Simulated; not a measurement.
# CaF: a trial structure relaxed, part 2 of 3

Where does CaF go from the start given, ScCl type (R-3m, No. 166)?

DFT PBE, scalar-relativistic, plane waves, PAW. The steps go on from the part before.

## (3) Coarse relaxation

input.yaml reads:

```yaml
crystal:
  lattice:
    - [1.6689008907, 0.9635403784, 8.5567338772]
    - [-1.6689008907, 0.9635403784, 8.5567338772]
    - [0.0, -1.927080757, 8.5567338772]
  atoms:
    - { symbol: Ca, position: [0.2137, 0.2137, 0.2137] }
    - { symbol: Ca, position: [0.7863, 0.7863, 0.7863] }
    - { symbol: F, position: [0.3914, 0.3914, 0.3914] }
    - { symbol: F, position: [0.6086, 0.6086, 0.6086] }
basis:
  ecutwfc: 420
kpoints:
  mp_grid: { grid: [6, 6, 6] }
hamiltonian:
  xc: pbe
scf:
  occupations: { method: gaussian, width: 0.1 }
  lower_state_search: "off"
output:
  forces: true
  stress: true
  eigenvalues: true
relax:
  adjacent_minimum: "off"
  f_tol: 0.04
  max_steps: 70
  cell: { stress_tol: 0.4 }
```

Run with:

```sh
dft run input.yaml --threads 1 --pin off --max-ram 2560MiB --backend cpu --events-out ev --progress --plain --runs-dir out
```

Standard output:

```text
Warning: RAYON_NUM_THREADS=1 ignored (pool sized by the plan → 1); use --threads N
basis.fft_grid_basis auto: the FFT boxes are laid along the combinations [[1, 0, -1], [0, 1, -1], [0, 0, 1]] of the cell's own vectors, 3.338, 3.338 and 8.771 Å long. The dense box has 24×24×60 points. Along the cell's own vectors, as sized, it would have 60×60×60, 6.25 times as many. Of the 12 symmetry operations that the crystal satisfies within crystal.symmetry.tolerance (time reversal apart; of a slab, those that keep its plane) the dense box along the cell's own vectors carries 12, and the one as laid loses 8 of those. basis.fft_grid_basis: typed keeps the cell's own vectors: state it where this run's energies or levels are differenced outside the engine with another run's, or held beside a run that keeps those vectors.
Engine: dft, x86_64-unknown-linux-gnu
Pseudopotentials: kind: paw
Pseudopotential: Ca, paw, valence charge 10, recommended cutoff 420 eV (normal), Ca.paw
Pseudopotential: F, paw, valence charge 7, recommended cutoff 420 eV (normal), F.paw
Functional definition: PBE
  parameter kappa = 0.804
  parameter beta = 0.06672455060314922
  exchange = pbe_x(kappa = kappa, mu = beta*pi^2/3)
  correlation = pbe_c(beta = beta)
Crystal: 4 atoms, lattice volume = 82.558 Å³
Basis set: ecut = 420 eV, 1631 PW (Γ), FFT grids on a1−a3, a2−a3, a3, exchange–correlation on 48×48×120 points (8 copies of the dense FFT grid, shifted against one another)
Bands: 21, of which v1, the nominal top of the filled ones, is band 17 counted from 1 (16 counted from 0)
Symmetry: 12 space group operations
Space group: R-3m (ITA 166), of the structure as read, at distance tolerance 4.4e-5 Å
k-points: 32 of 216
Non-local potential: Ca, projectors of the file, l = 0: 3, l = 1: 2, l = 2: 2
Non-local potential: F, projectors of the file, l = 0: 2, l = 1: 2, l = 2: 1
PAW form: soft (Blöchl's): semilocal exchange-correlation on the pseudo side does not see the compensation charge
PAW one-centre angular grid: Ca, 110 points (default); XC on 64 Gauss nodes
PAW one-centre angular grid: F, 110 points (default); XC on 64 Gauss nodes
Initial density: superposition of atomic densities (neutral atoms: chi_scale 0, normalization atom), corrected by the library's trained network
Initial wavefunctions: pseudopotential atomic-orbital guess
Functional: x = pbe(κ = 0.804, μ = 0.2195149727645171), c = pbe(β = 0.06672455060314922)
SCF iter   1: F=—  HF=-5252.589493 eV  |F-HF|=—  |Δ(HF+E_count)|=         —  Δρ=8.55e-3  dr2=1.73e-1  ethr=1.77e-3  ⟨swp⟩=10.5  Hψ=4325  notcnv=0
preconditioner: auto → Resta (q_TF=auto, 2.353 Å⁻¹)  ε∞=3.2  [insulator: Δε(μ)=0.403 eV  Ē_g=15.036 eV  σ=0.100 eV  W_gap=1.00  n_scr=18 (ndim 8)  ℏωp=22.4 eV  f_vac=0.165  D(μ)=0.02/eV (n_scr^D=0)  ε∞_Penn≈3.2]
SCF iter   2: F=—  HF=-5252.556914 eV  |F-HF|=—  |Δ(HF+E_count)|=   3.26e-2  Δρ=6.68e-3  dr2=3.51e-2  ethr=5.09e-4  ⟨swp⟩=2.1  Hψ=1243  notcnv=0
SCF iter   3: F=—  HF=-5252.549398 eV  |F-HF|=—  |Δ(HF+E_count)|=   7.52e-3  Δρ=2.50e-3  dr2=1.49e-2  ethr=1.03e-4  ⟨swp⟩=2.0  Hψ=873  notcnv=0
SCF iter   4: F=—  HF=-5252.546303 eV  |F-HF|=—  |Δ(HF+E_count)|=   3.10e-3  Δρ=8.00e-4  dr2=5.15e-4  ethr=4.40e-5  ⟨swp⟩=2.0  Hψ=888  notcnv=0
SCF iter   5: F=—  HF=-5252.546312 eV  |F-HF|=—  |Δ(HF+E_count)|=   8.51e-6  Δρ=2.68e-4  dr2=5.23e-5  ethr=1.51e-6  ⟨swp⟩=2.0  Hψ=1065  notcnv=0
SCF iter   6: F=—  HF=-5252.546317 eV  |F-HF|=—  |Δ(HF+E_count)|=   4.94e-6  Δρ=4.47e-5  dr2=1.75e-6  ethr=1.54e-7  ⟨swp⟩=2.1  Hψ=908  notcnv=0
SCF iter   7: F=-5252.546318 eV  HF=-5252.546318 eV  |F-HF|=3.61e-8  |Δ(HF+E_count)|=   1.50e-6  Δρ=7.25e-6  dr2=6.25e-8  ethr=2.94e-10  ⟨swp⟩=5.8  Hψ=4064  notcnv=0
SCF 1 converged in 7 iterations: F = -5252.546318 eV  dr2 = 6.25e-8
relax step   1: F+E_penalty+E_count = -5252.54631821 eV  Δ(F+E_penalty+E_count) = +0.000e0 eV  max|allowed force component| = 5.914e0 eV/Å  Δτ_max = 0.0000 Å  P = +4.297 GPa  Ω = 82.558 Å³  (7 SCF iters, dr2 threshold 1.00e-7 eV, accepted)
Crystal: 4 atoms, lattice volume = 84.414 Å³
Basis set: ecut = 420 eV, 1655 PW (Γ), FFT grids on a1−a3, a2−a3, a3, exchange–correlation on 48×48×120 points (8 copies of the dense FFT grid, shifted against one another)
Initial density: handed on by an earlier stage of this run
Initial wavefunctions: those handed on with the density
SCF iter   1: F=—  HF=-5255.069376 eV  |F-HF|=—  |Δ(HF+E_count)|=         —  Δρ=3.34e-2  dr2=1.42e0  ethr=3.10e-3  ⟨swp⟩=9.3  Hψ=3912  notcnv=0
preconditioner: auto → LDOS  [metal: Δε(μ)=0.035 eV  Ē_g=7.705 eV  σ=0.100 eV  W_gap=0.20  n_scr=18 (ndim 8)  ℏωp=15.1 eV  f_vac=0.161  D(μ)=1.18/eV (n_scr^D=4)  β→1.0]
SCF iter   2: F=—  HF=-5254.938247 eV  |F-HF|=—  |Δ(HF+E_count)|=   1.31e-1  Δρ=3.19e-2  dr2=8.50e-1  ethr=3.10e-3  ⟨swp⟩=3.0  Hψ=1633  notcnv=0
SCF iter   3: F=—  HF=-5254.659527 eV  |F-HF|=—  |Δ(HF+E_count)|=   2.79e-1  Δρ=4.17e-3  dr2=1.51e-2  ethr=2.50e-3  ⟨swp⟩=2.2  Hψ=1411  notcnv=0
SCF iter   4: F=—  HF=-5254.658238 eV  |F-HF|=—  |Δ(HF+E_count)|=   1.29e-3  Δρ=2.87e-3  dr2=4.70e-3  ethr=4.43e-5  ⟨swp⟩=2.0  Hψ=1405  notcnv=0
SCF iter   5: F=—  HF=-5254.657005 eV  |F-HF|=—  |Δ(HF+E_count)|=   1.23e-3  Δρ=5.08e-4  dr2=2.30e-4  ethr=1.38e-5  ⟨swp⟩=2.0  Hψ=1153  notcnv=0
SCF iter   6: F=—  HF=-5254.657030 eV  |F-HF|=—  |Δ(HF+E_count)|=   2.52e-5  Δρ=1.02e-4  dr2=4.83e-6  ethr=6.77e-7  ⟨swp⟩=2.9  Hψ=1126  notcnv=0
SCF iter   7: F=-5254.657033 eV  HF=-5254.657032 eV  |F-HF|=1.55e-7  |Δ(HF+E_count)|=   1.96e-6  Δρ=1.90e-5  dr2=1.40e-7  ethr=1.18e-9  ⟨swp⟩=8.1  Hψ=3684  notcnv=0
SCF 2 converged in 7 iterations: F = -5254.657033 eV  dr2 = 1.40e-7
relax step   2: F+E_penalty+E_count = -5254.65703261 eV  Δ(F+E_penalty+E_count) = -2.111e0 eV  max|allowed force component| = 2.813e0 eV/Å  Δτ_max = 0.1949 Å  P = +4.490 GPa  Ω = 84.414 Å³  energy of the carried Pulay correction = -3.467e-3 eV  (7 SCF iters, dr2 threshold 4.00e-7 eV, accepted)
Crystal: 4 atoms, lattice volume = 87.269 Å³
Basis set: ecut = 420 eV, 1709 PW (Γ), FFT grids on a1−a3, a2−a3, a3, exchange–correlation on 48×48×120 points (8 copies of the dense FFT grid, shifted against one another)
SCF iter   1: F=—  HF=-5255.922185 eV  |F-HF|=—  |Δ(HF+E_count)|=         —  Δρ=3.51e-2  dr2=2.44e0  ethr=3.10e-3  ⟨swp⟩=8.4  Hψ=3818  notcnv=0
preconditioner: auto → LDOS  [metal: Δε(μ)=0.051 eV  Ē_g=8.860 eV  σ=0.100 eV  W_gap=0.28  n_scr=18 (ndim 8)  ℏωp=14.9 eV  f_vac=0.186  D(μ)=1.79/eV (n_scr^D=4)  β→1.0]
SCF iter   2: F=—  HF=-5255.535988 eV  |F-HF|=—  |Δ(HF+E_count)|=   3.86e-1  Δρ=2.51e-2  dr2=4.38e-1  ethr=3.10e-3  ⟨swp⟩=3.0  Hψ=1587  notcnv=0  defer=2
SCF iter   3: F=—  HF=-5255.358734 eV  |F-HF|=—  |Δ(HF+E_count)|=   1.77e-1  Δρ=4.42e-3  dr2=1.56e-2  ethr=1.29e-3  ⟨swp⟩=2.5  Hψ=1384  notcnv=0
SCF iter   4: F=—  HF=-5255.352845 eV  |F-HF|=—  |Δ(HF+E_count)|=   5.89e-3  Δρ=1.29e-3  dr2=1.08e-3  ethr=4.59e-5  ⟨swp⟩=2.0  Hψ=1211  notcnv=0
SCF iter   5: F=—  HF=-5255.352919 eV  |F-HF|=—  |Δ(HF+E_count)|=   7.44e-5  Δρ=8.63e-4  dr2=4.42e-4  ethr=3.17e-6  ⟨swp⟩=2.0  Hψ=1129  notcnv=0
SCF iter   6: F=—  HF=-5255.352842 eV  |F-HF|=—  |Δ(HF+E_count)|=   7.71e-5  Δρ=2.38e-4  dr2=5.76e-5  ethr=1.30e-6  ⟨swp⟩=2.0  Hψ=872  notcnv=0
SCF iter   7: F=—  HF=-5255.352823 eV  |F-HF|=—  |Δ(HF+E_count)|=   1.89e-5  Δρ=5.73e-5  dr2=5.70e-6  ethr=1.70e-7  ⟨swp⟩=2.9  Hψ=1090  notcnv=0
SCF iter   8: F=-5255.352822 eV  HF=-5255.352822 eV  |F-HF|=1.74e-7  |Δ(HF+E_count)|=   1.06e-6  Δρ=7.95e-6  dr2=2.54e-7  ethr=1.18e-9  ⟨swp⟩=4.4  Hψ=3481  notcnv=0
SCF 3 converged in 8 iterations: F = -5255.352822 eV  dr2 = 2.54e-7
relax step   3: F+E_penalty+E_count = -5255.35282214 eV  Δ(F+E_penalty+E_count) = -6.958e-1 eV  max|allowed force component| = 3.673e-1 eV/Å  Δτ_max = 0.1666 Å  P = +7.505 GPa  Ω = 87.269 Å³  energy of the carried Pulay correction = -8.655e-3 eV  (8 SCF iters, dr2 threshold 4.00e-7 eV, accepted)
[... from here on, the SCF cycles and remarks between the steps are left out ...]
relax step   4: F+E_penalty+E_count = -5255.42550761 eV  Δ(F+E_penalty+E_count) = -7.269e-2 eV  max|allowed force component| = 1.506e-1 eV/Å  Δτ_max = 0.0882 Å  P = +5.431 GPa  Ω = 88.332 Å³  energy of the carried Pulay correction = -1.054e-2 eV  (7 SCF iters, dr2 threshold 4.00e-7 eV, accepted)
relax step   5: F+E_penalty+E_count = -5255.66551568 eV  Δ(F+E_penalty+E_count) = -2.400e-1 eV  max|allowed force component| = 1.039e-1 eV/Å  Δτ_max = 0.0691 Å  P = +0.360 GPa  Ω = 94.858 Å³  energy of the carried Pulay correction = -2.163e-2 eV  (8 SCF iters, dr2 threshold 4.00e-7 eV, accepted)
relax step   6: F+E_penalty+E_count = -5255.69369494 eV  Δ(F+E_penalty+E_count) = -2.818e-2 eV  max|allowed force component| = 5.365e-2 eV/Å  Δτ_max = 0.0312 Å  P = -0.716 GPa  Ω = 96.672 Å³  energy of the carried Pulay correction = -2.457e-2 eV  (7 SCF iters, dr2 threshold 4.00e-7 eV, accepted)
relax step   7: F+E_penalty+E_count = -5255.71209957 eV  Δ(F+E_penalty+E_count) = -1.840e-2 eV  max|allowed force component| = 6.908e-2 eV/Å  Δτ_max = 0.0190 Å  P = -0.558 GPa  Ω = 95.022 Å³  energy of the carried Pulay correction = -2.190e-2 eV  (6 SCF iters, dr2 threshold 4.00e-7 eV, accepted)
relax step   8: F+E_penalty+E_count = -5255.72123851 eV  Δ(F+E_penalty+E_count) = -9.139e-3 eV  max|allowed force component| = 5.273e-2 eV/Å  Δτ_max = 0.0213 Å  P = -0.351 GPa  Ω = 93.970 Å³  energy of the carried Pulay correction = -2.017e-2 eV  (6 SCF iters, dr2 threshold 4.00e-7 eV, accepted)
relax step   9: F+E_penalty+E_count = -5255.76643990 eV  Δ(F+E_penalty+E_count) = -4.520e-2 eV  max|allowed force component| = 1.428e-1 eV/Å  Δτ_max = 0.1177 Å  P = +0.162 GPa  Ω = 89.342 Å³  energy of the carried Pulay correction = -1.231e-2 eV  (7 SCF iters, dr2 threshold 4.00e-7 eV, accepted)
relax step  10: F+E_penalty+E_count = -5255.83056525 eV  Δ(F+E_penalty+E_count) = -6.413e-2 eV  max|allowed force component| = 2.187e-1 eV/Å  Δτ_max = 0.1334 Å  P = +0.556 GPa  Ω = 84.963 Å³  energy of the carried Pulay correction = -4.479e-3 eV  (7 SCF iters, dr2 threshold 4.00e-7 eV, accepted)
relax step  11: F+E_penalty+E_count = -5255.91219168 eV  Δ(F+E_penalty+E_count) = -8.163e-2 eV  max|allowed force component| = 2.298e-1 eV/Å  Δτ_max = 0.1483 Å  P = +1.309 GPa  Ω = 80.786 Å³  energy of the carried Pulay correction = +3.384e-3 eV  (7 SCF iters, dr2 threshold 4.00e-7 eV, accepted)
relax step  12: F+E_penalty+E_count = -5255.92555784 eV  Δ(F+E_penalty+E_count) = -1.337e-2 eV  max|allowed force component| = 4.383e-1 eV/Å  Δτ_max = 0.1951 Å  P = +0.189 GPa  Ω = 82.143 Å³  energy of the carried Pulay correction = +7.866e-4 eV  (7 SCF iters, dr2 threshold 4.00e-7 eV, accepted)
relax step  13: F+E_penalty+E_count = -5255.89034597 eV  Δ(F+E_penalty+E_count) = +3.521e-2 eV  max|allowed force component| = 8.115e-2 eV/Å  Δτ_max = 0.1060 Å  P = -2.295 GPa  Ω = 86.405 Å³  energy of the carried Pulay correction = -7.103e-3 eV  (7 SCF iters, dr2 threshold 4.00e-7 eV, rejected (line search))
relax step  14: F+E_penalty+E_count = -5255.95949728 eV  Δ(F+E_penalty+E_count) = -3.394e-2 eV  max|allowed force component| = 3.541e-2 eV/Å  Δτ_max = 0.0946 Å  P = -0.000 GPa  Ω = 81.473 Å³  energy of the carried Pulay correction = +2.063e-3 eV  (8 SCF iters, accepted)
relax step  15: F+E_penalty+E_count = -5256.08378748 eV  Δ(F+E_penalty+E_count) = -1.243e-1 eV  max|allowed force component| = 4.143e-2 eV/Å  Δτ_max = 0.0000 Å  P = +1.931 GPa  Ω = 81.473 Å³  stress off target by 2.89e0 GPa  SCF on the basis re-selected at this cell (its energy is not comparable with the rows above)  (7 SCF iters)
relax step  16: F+E_penalty+E_count = -5256.11059973 eV  Δ(F+E_penalty+E_count) = -2.681e-2 eV  max|allowed force component| = 1.930e-1 eV/Å  Δτ_max = 0.0464 Å  P = +0.812 GPa  Ω = 83.451 Å³  energy of the carried Pulay correction = -3.485e-3 eV  (7 SCF iters, dr2 threshold 4.00e-7 eV, accepted)
relax step  17: F+E_penalty+E_count = -5256.11620907 eV  Δ(F+E_penalty+E_count) = -5.609e-3 eV  max|allowed force component| = 7.847e-2 eV/Å  Δτ_max = 0.0370 Å  P = -0.343 GPa  Ω = 85.452 Å³  energy of the carried Pulay correction = -6.972e-3 eV  (7 SCF iters, dr2 threshold 4.00e-7 eV, accepted)
relax step  18: F+E_penalty+E_count = -5256.12090606 eV  Δ(F+E_penalty+E_count) = -4.697e-3 eV  max|allowed force component| = 2.482e-2 eV/Å  Δτ_max = 0.0294 Å  P = +0.064 GPa  Ω = 84.687 Å³  energy of the carried Pulay correction = -5.638e-3 eV  (6 SCF iters, dr2 threshold 4.00e-7 eV, accepted)
iter 1 solved again at ethr=5.37e-7 eV; its pass at ethr=3.10e-3 eV (dr2=1.83e-4 eV) is discarded
SCF iter   1: F=—  HF=-5256.130763 eV  |F-HF|=—  |Δ(HF+E_count)|=         —  Δρ=4.66e-4  dr2=2.71e-5  ethr=5.37e-7  ⟨swp⟩=2.5  Hψ=5353  notcnv=0
preconditioner: auto → LDOS  [metal: Δε(μ)=0.050 eV  Ē_g=8.277 eV  σ=0.100 eV  W_gap=0.28  n_scr=22 (ndim 8)  ℏωp=15.1 eV  f_vac=0.032  D(μ)=1.30/eV (n_scr^D=2)  β→1.0]
SCF iter   2: F=—  HF=-5256.130747 eV  |F-HF|=—  |Δ(HF+E_count)|=   1.59e-5  Δρ=2.95e-4  dr2=4.02e-5  ethr=7.98e-8  ⟨swp⟩=2.0  Hψ=1156  notcnv=0
SCF iter   3: F=—  HF=-5256.130738 eV  |F-HF|=—  |Δ(HF+E_count)|=   8.77e-6  Δρ=1.27e-4  dr2=8.77e-6  ethr=7.98e-8  ⟨swp⟩=2.0  Hψ=1151  notcnv=0
SCF iter   4: F=—  HF=-5256.130736 eV  |F-HF|=—  |Δ(HF+E_count)|=   2.33e-6  Δρ=3.25e-5  dr2=5.63e-7  ethr=2.58e-8  ⟨swp⟩=2.0  Hψ=864  notcnv=0
SCF iter   5: F=—  HF=-5256.130735 eV  |F-HF|=—  |Δ(HF+E_count)|=   8.90e-7  Δρ=4.54e-6  dr2=1.16e-8  ethr=1.66e-9  ⟨swp⟩=2.0  Hψ=1089  notcnv=0
SCF iter   6: F=-5256.130735 eV  HF=-5256.130735 eV  |F-HF|=5.64e-10  |Δ(HF+E_count)|=   1.38e-9  Δρ=7.80e-7  dr2=1.03e-9  ethr=7.53e-12  ⟨swp⟩=5.8  Hψ=2743  notcnv=0
SCF 19 converged in 6 iterations: F = -5256.130735 eV  dr2 = 1.03e-9
relax step  19: F+E_penalty+E_count = -5256.13073482 eV  Δ(F+E_penalty+E_count) = -9.829e-3 eV  max|allowed force component| = 2.487e-2 eV/Å  Δτ_max = 0.0000 Å  P = +0.283 GPa  Ω = 84.687 Å³  stress off target by 3.26e-1 GPa  SCF on the basis re-selected at this cell (its energy is not comparable with the rows above)  (6 SCF iters)
basis re-selected at this cell: Δ(F+E_penalty+E_count) = -9.829e-3 eV, ΔP = +0.219 GPa vs the last step (what re-selecting the basis moved, of the pressure what is left beyond the Pulay correction that the steps carried, after the strain that the cell walked since its last selection, with what the two solves' SCF thresholds leave and, on support functions, any second-order correction that the steps lacked; it is no measure of the basis error at this ecutwfc). This SCF's stress stands 3.26e-1 GPa from its target on what of the cell is left free (relax.cell.stress_tol is 4.00e-1 GPa) and its largest allowed force component is 2.49e-2 eV/Å (relax.f_tol is 4.00e-2 eV/Å): within both
SCF converged after 6 iterations
Free energy (F): -5256.130735 eV
Harris-Foulkes:  -5256.130735 eV  (|F-HF|=5.64e-10)
Internal energy: -5256.124224 eV  (E = F + TS)
E sigma→0 (E₀):  -5256.127480 eV
Entropy (-TS):   -0.006511 eV (-1.628 meV/atom)
Fermi energy:    7.261154 eV
--- Per-component energies (eV) ---
  E_band       = -400.273479
  E_kinetic    = 968.477536
  E_local      = -3166.603951  (includes V_loc(G=0)·N_el)
  E_nonlocal   = 273.537077
  E_hartree    = 1166.389013
  E_xc         = -434.597991
  E_vxc        = -547.521574  (∫ρ·V_xc dr)
  E_paw        = -2117.520878  (= ΣΔE_a)
  E_vpaw       = -260.944953  (= ΣTr[D̂ρ^β])
  E_aug_tail   = 0.004099  (compensation charges beyond the density's cutoff)
  E_ewald      = -1945.809129
  E_smearing   = -0.006511  (= −TS)
  E_closure    = 0.000000  (closes the sum)
  Σ components = -5256.130735   (vs F -5256.130735, Δ=0.00e0)
--- Forces (eV/Å), atoms counted from 1 ---
  atom   1  Ca    -0.00000000    -0.00000000     0.02487038
  atom   2  Ca     0.00000000     0.00000000    -0.02487038
  atom   3  F     -0.00000000    -0.00000000     0.01906397
  atom   4  F      0.00000000     0.00000000    -0.01906397
  max |Σ_I F_I| component: 4.63e-18 eV/Å
--- Stress (GPa, compression-positive) ---
        0.326314       0.000000       0.000000
        0.000000       0.326314       0.000000
        0.000000       0.000000       0.196559
  P = ⅓ Tr σ = 0.2831 GPa (2.831 kbar)
--- Band table (eV; the first three rows and the last of 32) ---
  k-point 0: bands = ["-35.1351", "-35.1173", "-19.0649", "-18.5202", "-16.1088", "-16.1088", "-16.0853", "-16.0853", "-16.0239", "-15.8893", "-0.7975", "-0.6383", "-0.6383", "-0.1013", "-0.1013", "0.0348", "4.5529", "7.9977", "8.8503", "9.9314", "9.9314"]
  k-point 1: bands = ["-35.1301", "-35.1146", "-19.0702", "-18.6049", "-16.1297", "-16.1173", "-16.0961", "-16.0559", "-16.0318", "-15.8303", "-0.8054", "-0.7140", "-0.6590", "-0.1312", "-0.0182", "0.1063", "5.0021", "8.0897", "8.7806", "9.6964", "9.8899"]
  k-point 2: bands = ["-35.1191", "-35.1100", "-19.0663", "-18.7803", "-16.1560", "-16.1339", "-16.1180", "-16.0616", "-15.9470", "-15.7746", "-0.9899", "-0.6851", "-0.6751", "-0.0618", "0.1307", "0.1688", "6.0070", "7.9598", "8.6606", "9.1351", "9.9049"]
  k-point 31: bands = ["-35.1298", "-35.1226", "-19.0635", "-18.5203", "-16.1016", "-16.1016", "-16.0926", "-16.0926", "-16.0832", "-15.8291", "-0.7811", "-0.6353", "-0.6353", "-0.1012", "-0.1012", "-0.0884", "5.1990", "6.8476", "9.6268", "9.7903", "9.7903"]
--- Relaxed structure (17 steps of the walk, 16 accepted, 2 SCFs on fresh bases) ---
  F+E_penalty+E_count = -5256.13073482 eV   max|allowed force component| = 2.487e-2 eV/Å   (the final SCF, on the basis selected at the relaxed cell)
  cell:  # Å, volume = 84.6868 Å³
    - [1.9353683103721686, 1.1173854149490186, 6.526762995928215]
    - [-1.9353683103721686, 1.1173854149490186, 6.526762995928215]
    - [-7.732973543677705e-33, -2.234770829974313, 6.526762995915157]
  atoms:
    - { symbol: Ca, position: [0.2503595651391523, 0.2503595651391523, 0.2503595651391524] }
    - { symbol: Ca, position: [0.7496404348608476, 0.7496404348608476, 0.7496404348608479] }
    - { symbol: F, position: [0.37487159103433243, 0.37487159103433243, 0.37487159103433254] }
    - { symbol: F, position: [0.6251284089656676, 0.6251284089656676, 0.6251284089656676] }
```

Run time: 59 s. Hardware: 1 thread of Intel Xeon Platinum 8488C (Sapphire Rapids), shared host; peak memory 0.4 GiB.

The steps of the relaxation:

```
step  E - E(step 1) (eV/cell)  largest force component (eV/Å)  pressure (GPa)  volume (Å³)
   1                   0.0000                          5.9135            4.30        82.56
   2                  -2.1107                          2.8128            4.49        84.41
   3                  -2.8065                          0.3673            7.51        87.27
   4                  -2.8792                          0.1506            5.43        88.33
   5                  -3.1192                          0.1039            0.36        94.86
   6                  -3.1474                          0.0536           -0.72        96.67
   7                  -3.1658                          0.0691           -0.56        95.02
   8                  -3.1749                          0.0527           -0.35        93.97
   9                  -3.2201                          0.1428            0.16        89.34
  10                  -3.2842                          0.2187            0.56        84.96
  11                  -3.3659                          0.2298            1.31        80.79
  12                  -3.3792                          0.4383            0.19        82.14
  13                  -3.3440                          0.0812           -2.29        86.41
  14                  -3.4132                          0.0354            0.00        81.47
  15                  -3.5375                          0.0414            1.93        81.47
  16                  -3.5643                          0.1930            0.81        83.45
  17                  -3.5699                          0.0785           -0.34        85.45
  18                  -3.5746                          0.0248            0.06        84.69
  19                  -3.5844                          0.0249            0.28        84.69
```

Step 1 is the start. Steps 15, 19 each repeat the geometry before them on a plane-wave basis chosen anew, so the energy can jump there without any move. Step 13 was tried and not accepted.

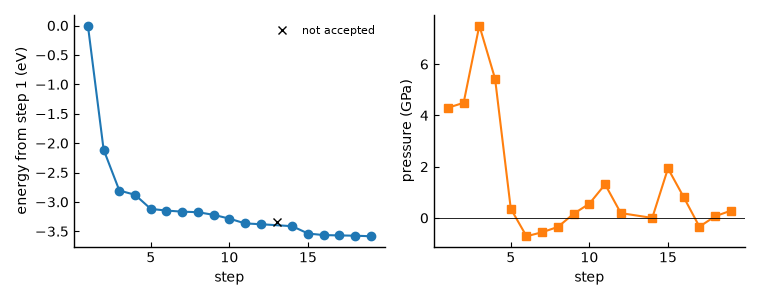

Energy and pressure along the relaxation.

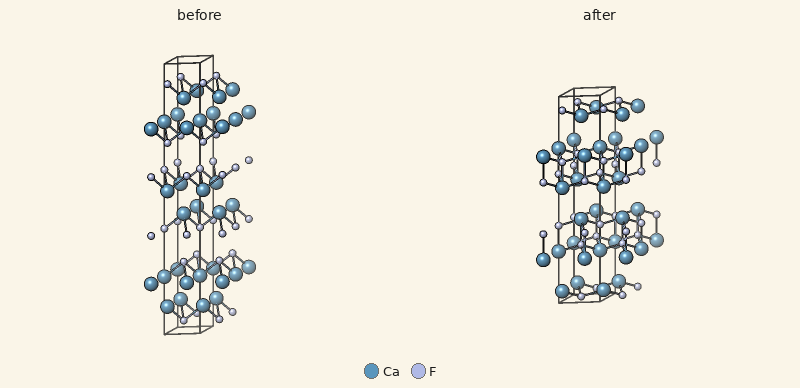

The structure before (left) and after (right) the relaxation, drawn at the same scale.

Lengths and angles in the start's conventional setting:

|  | before | after | change |
| --- | --- | --- | --- |
| a (Å) | 3.338 | 3.871 | +16.0 % |
| b (Å) | 3.338 | 3.871 | +16.0 % |
| c (Å) | 25.670 | 19.580 | -23.7 % |
| volume (Å³/atom) | 20.64 | 21.17 | +2.6 % |
| shortest distance (Å) | 2.492 | 2.377 | -4.6 % |
| space group (0.01 Å) | R-3m | R-3m | same |

Forces and stress were held to the start's 12 operations: a distortion of lower symmetry was not tested.

[end of part 2 of 3]
